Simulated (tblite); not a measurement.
**Geometry relaxation, with input and output: C₅H₁₂BrGeN (part 1 of 4)**

The run: geometry relaxation of C₅H₁₂BrGeN. Method and program: GFN2-xTB geometry optimisation, gas phase (tblite 0.8.0).

It belongs to a series of runs on one base structure; here: H on C replaced by allyl.

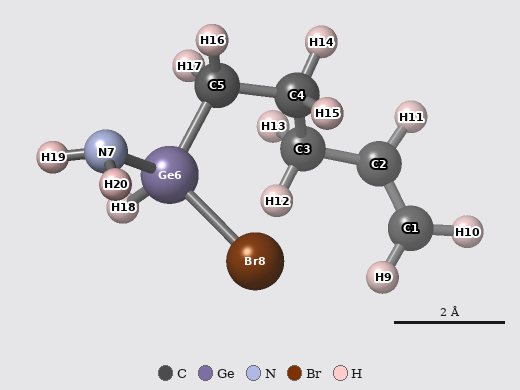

**Figure 1.** The input geometry (ball-and-stick view, seen at a tilt; atoms are numbered from 1 in the order of the input). Sticks mark near contacts.

Input:
```
{"job": {"kind": "relax", "xc": "GFN2-xTB", "basis": "xTB"}, "charge": 0, "multiplicity": 1}
C     -3.122900     1.148800     0.101000
C     -2.581500    -0.043400    -0.052800
C     -1.192000    -0.286600    -0.512100
C     -0.344700    -1.003900     0.470900
C      1.026300    -1.180500    -0.132800
Ge     1.880300     0.493300    -0.582600
N      3.697100     0.329300    -0.120800
Br     0.924900     2.273900     0.609700
H     -2.588000     2.076800    -0.124000
H     -4.151300     1.184900     0.461000
H     -3.180200    -0.934400     0.202400
H     -0.720100     0.685600    -0.762300
H     -1.249600    -0.905600    -1.440600
H     -0.797100    -2.005800     0.693700
H     -0.257000    -0.448000     1.455100
H      1.625400    -1.827900     0.549600
H      0.922600    -1.755400    -1.081100
H      1.825600     0.784000    -2.093700
H      4.271400     0.315000    -0.973100
H      4.005900     1.110500     0.510200
```

The first line tells a small driver script what to run in tblite; the rest is the geometry in Å.

Run on 1 CPU thread, shared host.

Launch command:
```bash
OMP_NUM_THREADS=1 python <driver script> task.json out
```

The program's output:
```
step      E/eV     max force
  0    -701.00041    1.773
  1    -701.17657    0.660
  2    -701.22403    0.432
  3    -701.25350    0.455
  4    -701.27820    0.592
  5    -701.30698    0.396
  6    -701.32841    0.307
  7    -701.33928    0.288
  8    -701.34946    0.359
  9    -701.35835    0.294
 10    -701.36802    0.301
 11    -701.37606    0.234
 12    -701.38263    0.218
 13    -701.38850    0.225
 14    -701.39382    0.177
 15    -701.39787    0.130
 16    -701.40056    0.107
 17    -701.40263    0.110
 18    -701.40470    0.126
 19    -701.40683    0.111
 20    -701.40902    0.104
 21    -701.41128    0.110
 22    -701.41344    0.107
 23    -701.41532    0.099
 24    -701.41698    0.109
 25    -701.41857    0.111
 26    -701.42022    0.107
 27    -701.42193    0.102
 28    -701.42362    0.125
 29    -701.42530    0.108
 30    -701.42695    0.095
 31    -701.42842    0.097
 32    -701.42962    0.084
 33    -701.43068    0.094
 34    -701.43176    0.071
 35    -701.43290    0.095
 36    -701.43390    0.073
 37    -701.43466    0.082
 38    -701.43533    0.072
 39    -701.43607    0.071
 40    -701.43685    0.075
 41    -701.43760    0.066
 42    -701.43830    0.074
 43    -701.43907    0.070
 44    -701.43997    0.072
 45    -701.44096    0.076
 46    -701.44203    0.074
 47    -701.44329    0.096
 48    -701.44457    0.133
 49    -701.44615    0.137
 50    -701.44783    0.129
 51    -701.45035    0.126
 52    -701.45147    0.140
 53    -701.45399    0.154
 54    -701.45627    0.159
 55    -701.45791    0.128
 56    -701.45979    0.092
 57    -701.44801    0.775
 58    -701.46196    0.103
 59    -701.46294    0.076
 60    -701.46461    0.203
 61    -701.46555    0.065
 62    -701.46627    0.057
 63    -701.46815    0.083
 64    -701.46874    0.060
 65    -701.46939    0.059
 66    -701.47033    0.062
 67    -701.47128    0.078
 68    -701.47208    0.084
 69    -701.47272    0.085
 70    -701.47338    0.062
 71    -701.47389    0.053
 72    -701.47423    0.055
 73    -701.47447    0.033
 74    -701.47466    0.041
 75    -701.47488    0.038
 76    -701.47512    0.049
 77    -701.47536    0.045
 78    -701.47558    0.046
 79    -701.47580    0.039
 80    -701.47609    0.053
 81    -701.47650    0.062
 82    -701.47693    0.044
 83    -701.47731    0.049
 84    -701.47762    0.038
 85    -701.47790    0.045
 86    -701.47811    0.034
 87    -701.47827    0.028
 88    -701.47840    0.027
 89    -701.47854    0.038
 90    -701.47868    0.034
 91    -701.47880    0.020
 92    -701.47889    0.027
 93    -701.47898    0.034
 94    -701.47909    0.042
 95    -701.47917    0.033
 96    -701.47921    0.017
 97    -701.47923    0.009
```

Trajectory as extended XYZ (Å, eV, eV/Å), 41 of the 98 frames kept, from step=0 to step=97:
```
20
Properties=species:S:1:pos:R:3:forces:R:3 step=0 energy=-701.00041
C    -3.1229    1.1488    0.1010   -0.3320   0.1530   0.0700
C    -2.5815   -0.0434   -0.0528   -0.4610  -0.2860   0.3450
C    -1.1920   -0.2866   -0.5121   -0.7120   0.4610  -1.3170
C    -0.3447   -1.0039    0.4709    0.0780  -0.8170   1.5720
C     1.0263   -1.1805   -0.1328    0.0100  -1.7500   0.2560
Ge    1.8803    0.4933   -0.5826    1.1630   0.5860   0.0670
N     3.6971    0.3293   -0.1208   -0.1760   1.1660   0.1560
Br    0.9249    2.2739    0.6097    0.4410  -0.1890  -0.1640
H    -2.5880    2.0768   -0.1240   -0.3830  -0.4860   0.1830
H    -4.1513    1.1849    0.4610    0.4080   0.4220  -0.1660
H    -3.1802   -0.9344    0.2024    0.4380   0.4000  -0.1860
H    -0.7201    0.6856   -0.7623   -0.4240  -0.4540  -0.1100
H    -1.2496   -0.9056   -1.4406    0.1320   0.3830   0.3720
H    -0.7971   -2.0058    0.6937    0.3340   0.6720  -0.0040
H    -0.2570   -0.4480    1.4551   -0.2230  -0.4520  -0.9610
H     1.6254   -1.8279    0.5496   -0.0400   0.6240  -0.4730
H     0.9226   -1.7554   -1.0811    0.1100   0.2640   0.4730
H     1.8256    0.7840   -2.0937   -0.1620   0.1920   0.0850
H     4.2714    0.3150   -0.9731   -0.1090   0.1530   0.7260
H     4.0059    1.1105    0.5102   -0.0920  -1.0420  -0.9250
20
Properties=species:S:1:pos:R:3:forces:R:3 step=2 energy=-701.22403
C    -3.1298    1.1462    0.1025   -0.2380   0.2640   0.0630
C    -2.5930   -0.0421   -0.0456    0.1320  -0.2880  -0.0570
C    -1.2083   -0.2813   -0.5331   -0.1030  -0.1130   0.2480
C    -0.3456   -1.0197    0.4948   -0.1150   0.0310  -0.4150
C     1.0231   -1.2183   -0.1246   -0.0950   0.1370   0.0620
Ge    1.9119    0.5050   -0.5789    0.1410  -0.1290   0.0610
N     3.6871    0.3565   -0.1241   -0.3320   0.1550  -0.1970
Br    0.9401    2.2680    0.6043    0.3930  -0.1080  -0.1070
H    -2.5992    2.0633   -0.1188   -0.1560  -0.1680   0.0740
H    -4.1429    1.1999    0.4577   -0.0690   0.3650   0.0330
H    -3.1697   -0.9268    0.1980    0.0740  -0.0290  -0.0240
H    -0.7329    0.6748   -0.7677   -0.2320  -0.0910  -0.1710
H    -1.2460   -0.8968   -1.4346    0.0080   0.0250  -0.1140
H    -0.7906   -1.9919    0.6969   -0.0890  -0.0980   0.2060
H    -0.2637   -0.4588    1.4320   -0.1240  -0.0260  -0.1290
H     1.6307   -1.8148    0.5402    0.3930  -0.0590   0.1010
H     0.9251   -1.7514   -1.0701    0.0090  -0.1460   0.0210
H     1.8205    0.7910   -2.0910   -0.0980   0.1920   0.0830
H     4.2698    0.3197   -0.9505    0.2010   0.0490   0.2090
H     4.0084    1.0882    0.4900    0.3010   0.0350   0.0520
20
Properties=species:S:1:pos:R:3:forces:R:3 step=5 energy=-701.30698
C    -3.1473    1.1416    0.1073   -0.1180   0.1650   0.0480
C    -2.6023   -0.0444   -0.0429   -0.0910  -0.2340   0.0080
C    -1.2237   -0.2916   -0.5308   -0.0260   0.0100  -0.2430
C    -0.3571   -1.0286    0.4747    0.0920  -0.1230   0.2210
C     1.0230   -1.2249   -0.1163    0.1710  -0.0500  -0.0850
Ge    1.9236    0.4951   -0.5777   -0.3420  -0.0700  -0.1860
N     3.6644    0.3919   -0.1406    0.3700   0.0910   0.0800
Br    0.9945    2.2539    0.5908    0.2180   0.0340   0.0330
H    -2.6156    2.0487   -0.1106    0.0780   0.0960  -0.0300
H    -4.1544    1.2485    0.4625   -0.1160   0.0720   0.0540
H    -3.1617   -0.9341    0.1957   -0.1310  -0.1630   0.0590
H    -0.7646    0.6623   -0.7889   -0.0250   0.0960  -0.0420
H    -1.2462   -0.8904   -1.4444   -0.1500  -0.0830  -0.1120
H    -0.7985   -1.9968    0.7200   -0.0550  -0.0540  -0.0150
H    -0.2819   -0.4647    1.4066   -0.0750   0.1100   0.0350
H     1.6709   -1.8101    0.5431   -0.0650   0.1160  -0.0480
H     0.9286   -1.7670   -1.0608    0.0750  -0.1120   0.0730
H     1.8066    0.8173   -2.0784   -0.0700   0.1200   0.0610
H     4.2946    0.3240   -0.9205    0.1910  -0.1080  -0.1180
H     4.0421    1.0799    0.4889    0.0700   0.0880   0.2060
20
Properties=species:S:1:pos:R:3:forces:R:3 step=7 energy=-701.33928
C    -3.1601    1.1410    0.1119    0.0050   0.0380   0.0130
C    -2.6153   -0.0512   -0.0410   -0.1170  -0.0510  -0.0020
C    -1.2321   -0.2984   -0.5402   -0.0840   0.0020  -0.0880
C    -0.3588   -1.0379    0.4717    0.0280   0.0050   0.1090
C     1.0310   -1.2286   -0.1166   -0.0940  -0.1690  -0.0100
Ge    1.9121    0.4851   -0.5875    0.2720   0.0890  -0.0340
N     3.6730    0.4150   -0.1459    0.1810   0.0420  -0.0070
Br    1.0372    2.2491    0.5861    0.0860   0.1000   0.1050
H    -2.6191    2.0474   -0.1083    0.0400  -0.0340  -0.0210
H    -4.1685    1.2787    0.4689    0.0620  -0.0850   0.0040
H    -3.1668   -0.9492    0.1985   -0.1210  -0.0380   0.0440
H    -0.7832    0.6616   -0.8028    0.0090   0.0340   0.0250
H    -1.2561   -0.8930   -1.4575   -0.1670  -0.0920  -0.0530
H    -0.8066   -2.0041    0.7315    0.0460   0.0510  -0.1110
H    -0.2961   -0.4603    1.3967   -0.0230   0.0830   0.0350
H     1.6897   -1.8017    0.5432   -0.1230   0.1100  -0.0190
H     0.9351   -1.7838   -1.0526    0.0890  -0.1080   0.0430
H     1.7944    0.8392   -2.0687   -0.0790   0.0890  -0.0600
H     4.3201    0.3195   -0.9119    0.0680  -0.0830  -0.0380
H     4.0647    1.0823    0.5020   -0.0780   0.0180   0.0670
20
Properties=species:S:1:pos:R:3:forces:R:3 step=10 energy=-701.36802
C    -3.1682    1.1397    0.1168    0.0670  -0.1310  -0.0270
C    -2.6390   -0.0623   -0.0411    0.0550   0.0490  -0.0160
C    -1.2509   -0.3064   -0.5540   -0.0510  -0.0370   0.1160
C    -0.3630   -1.0384    0.4717   -0.1180   0.1440  -0.2370
C     1.0264   -1.2400   -0.1198    0.0060   0.2350  -0.0290
Ge    1.9374    0.4853   -0.5975    0.0910   0.0090   0.0720
N     3.7024    0.4377   -0.1533   -0.0590  -0.0760  -0.0530
Br    1.0891    2.2580    0.5972    0.0640  -0.0010   0.0610
H    -2.6162    2.0401   -0.1095    0.0100  -0.0990  -0.0110
H    -4.1732    1.2928    0.4762    0.0510  -0.0940   0.0200
H    -3.1890   -0.9645    0.2068   -0.0500   0.1290  -0.0120
H    -0.8010    0.6610   -0.8114   -0.0690  -0.1390   0.0190
H    -1.2891   -0.9068   -1.4731   -0.0730   0.0190   0.1210
H    -0.8082   -2.0051    0.7273    0.0280   0.0390  -0.0380
H    -0.3111   -0.4455    1.3917    0.0190  -0.0230  -0.0860
H     1.6923   -1.7836    0.5474   -0.0500  -0.0280   0.1470
H     0.9520   -1.8170   -1.0421   -0.0070  -0.0500  -0.0010
H     1.7729    0.8724   -2.0698   -0.0050   0.0510  -0.0410
H     4.3556    0.3049   -0.9084    0.0970   0.0150   0.0760
H     4.0755    1.0884    0.5225   -0.0080  -0.0110  -0.0820
20
Properties=species:S:1:pos:R:3:forces:R:3 step=12 energy=-701.38263
C    -3.1692    1.1335    0.1182   -0.0160   0.0050  -0.0030
C    -2.6494   -0.0688   -0.0418    0.0460  -0.0270   0.0360
C    -1.2667   -0.3124   -0.5573    0.0020  -0.0180   0.0040
C    -0.3715   -1.0300    0.4601    0.0620  -0.0200  -0.0720
C     1.0239   -1.2343   -0.1240    0.1020   0.1260  -0.0180
Ge    1.9608    0.4886   -0.5993   -0.2120   0.0090  -0.0480
N     3.7187    0.4453   -0.1604   -0.0290  -0.0950  -0.0050
Br    1.1230    2.2643    0.6098    0.0670  -0.0710   0.0280
H    -2.6130    2.0283   -0.1115    0.0300  -0.0380  -0.0190
H    -4.1703    1.2909    0.4815   -0.0090  -0.0680   0.0360
H    -3.2067   -0.9635    0.2109   -0.0400   0.0650  -0.0160
H    -0.8152    0.6514   -0.8142   -0.0540  -0.0430  -0.0430
H    -1.3152   -0.9144   -1.4730   -0.0240  -0.0030   0.0700
H    -0.8056   -2.0008    0.7194    0.0120   0.0280  -0.0190
H    -0.3182   -0.4381    1.3822    0.0070  -0.0250  -0.1290
H     1.6855   -1.7724    0.5593   -0.1300   0.0480   0.0940
H     0.9622   -1.8389   -1.0346   -0.0210   0.1040   0.0670
H     1.7600    0.8952   -2.0739    0.0530   0.0080   0.0650
H     4.3830    0.2967   -0.9014    0.1100   0.0300   0.0760
H     4.0788    1.0902    0.5275    0.0420  -0.0150  -0.1050
20
Properties=species:S:1:pos:R:3:forces:R:3 step=15 energy=-701.39787
C    -3.1713    1.1271    0.1195   -0.0230   0.0480   0.0290
C    -2.6563   -0.0758   -0.0369   -0.0310  -0.0110   0.0470
C    -1.2815   -0.3206   -0.5606    0.0170   0.0050  -0.0800
C    -0.3719   -1.0246    0.4418    0.0320  -0.0460   0.0910
C     1.0296   -1.2172   -0.1280   -0.0350  -0.0860   0.0570
Ge    1.9645    0.4944   -0.6067    0.0190   0.0190  -0.0370
N     3.7295    0.4403   -0.1687   -0.0050  -0.0470   0.0030
Br    1.1639    2.2617    0.6270    0.0120  -0.0450   0.0460
H    -2.6062    2.0130   -0.1158    0.0010   0.0440  -0.0030
H    -4.1686    1.2805    0.4914   -0.0310   0.0010   0.0240
H    -3.2297   -0.9569    0.2136   -0.0180  -0.0730   0.0130
H    -0.8350    0.6397   -0.8241   -0.0020   0.0860  -0.0980
H    -1.3440   -0.9251   -1.4678    0.0010  -0.0810  -0.0890
H    -0.8002   -1.9944    0.7085    0.0340  -0.0490  -0.0160
H    -0.3237   -0.4320    1.3587    0.0090   0.0570   0.0170
H     1.6631   -1.7537    0.5832   -0.0270   0.0930   0.0370
H     0.9711   -1.8457   -1.0205    0.0440   0.1200  -0.0220
H     1.7543    0.9186   -2.0704    0.0450   0.0020   0.0310
H     4.4218    0.2918   -0.8848   -0.0190  -0.0200   0.0170
H     4.0858    1.0897    0.5182   -0.0220  -0.0170  -0.0670
20
Properties=species:S:1:pos:R:3:forces:R:3 step=17 energy=-701.40263
C    -3.1734    1.1271    0.1220    0.0150  -0.0330   0.0230
C    -2.6604   -0.0786   -0.0324   -0.0030   0.0170  -0.0240
C    -1.2855   -0.3237   -0.5663   -0.0240  -0.0020  -0.0210
C    -0.3708   -1.0250    0.4394   -0.0890   0.0550  -0.0180
C     1.0300   -1.2143   -0.1259   -0.0390   0.0320   0.0290
Ge    1.9651    0.4966   -0.6116    0.0950  -0.0280   0.0490
N     3.7325    0.4350   -0.1715   -0.0080  -0.0360  -0.0030
Br    1.1800    2.2573    0.6360   -0.0100  -0.0200   0.0530
H    -2.6040    2.0106   -0.1174   -0.0460   0.0150   0.0200
H    -4.1709    1.2778    0.4969    0.0020   0.0290   0.0130
H    -3.2387   -0.9595    0.2154    0.0370  -0.0210   0.0100
H    -0.8430    0.6406   -0.8348   -0.0250  -0.0150  -0.0740
H    -1.3540   -0.9340   -1.4717    0.0150  -0.0280  -0.0280
H    -0.7966   -1.9960    0.7043    0.0260  -0.0380   0.0080
H    -0.3254   -0.4261    1.3515   -0.0030   0.0390   0.0490
H     1.6546   -1.7414    0.5950    0.0670   0.0260   0.0550
H     0.9771   -1.8403   -1.0173    0.0500   0.0390  -0.0610
H     1.7554    0.9274   -2.0669    0.0300   0.0150  -0.0320
H     4.4349    0.2886   -0.8780   -0.0510  -0.0520  -0.0320
H     4.0877    1.0889    0.5108   -0.0400   0.0060  -0.0180
20
Properties=species:S:1:pos:R:3:forces:R:3 step=19 energy=-701.40683
C    -3.1748    1.1259    0.1263    0.0070  -0.0420   0.0090
C    -2.6645   -0.0810   -0.0305    0.0080   0.0050  -0.0790
C    -1.2911   -0.3263   -0.5742   -0.0350  -0.0140   0.0190
C    -0.3753   -1.0221    0.4377   -0.0390   0.0580  -0.0650
C     1.0281   -1.2105   -0.1217    0.0290   0.0990  -0.0110
Ge    1.9718    0.4968   -0.6126   -0.0080  -0.0270   0.0520
N     3.7356    0.4274   -0.1738    0.0260  -0.0330   0.0200
Br    1.1932    2.2515    0.6484   -0.0120  -0.0160   0.0430
H    -2.6058    2.0098   -0.1171   -0.0610  -0.0160   0.0320
H    -4.1723    1.2775    0.5028    0.0280   0.0300   0.0170
H    -3.2435   -0.9634    0.2179    0.0710   0.0310   0.0030
H    -0.8519    0.6403   -0.8504   -0.0380  -0.0960  -0.0420
H    -1.3615   -0.9442   -1.4773    0.0160   0.0230   0.0450
H    -0.7911   -1.9997    0.7010    0.0010   0.0450   0.0220
H    -0.3275   -0.4180    1.3485   -0.0480  -0.0160  -0.0010
H     1.6512   -1.7276    0.6089    0.0470  -0.0010  -0.0020
H     0.9866   -1.8314   -1.0182    0.0340   0.0010   0.0100
H     1.7592    0.9361   -2.0659    0.0280   0.0100  -0.0250
H     4.4423    0.2812   -0.8749   -0.0390  -0.0700  -0.0710
H     4.0860    1.0885    0.5027   -0.0150   0.0290   0.0250
```

The GFN2-xTB geometry optimisation behind this (20 atoms in its input) took 3.3 s (wall time) on one thread of Intel Xeon at 2.5 GHz, with a peak memory of 0.18 GiB. The machine was shared with other jobs.
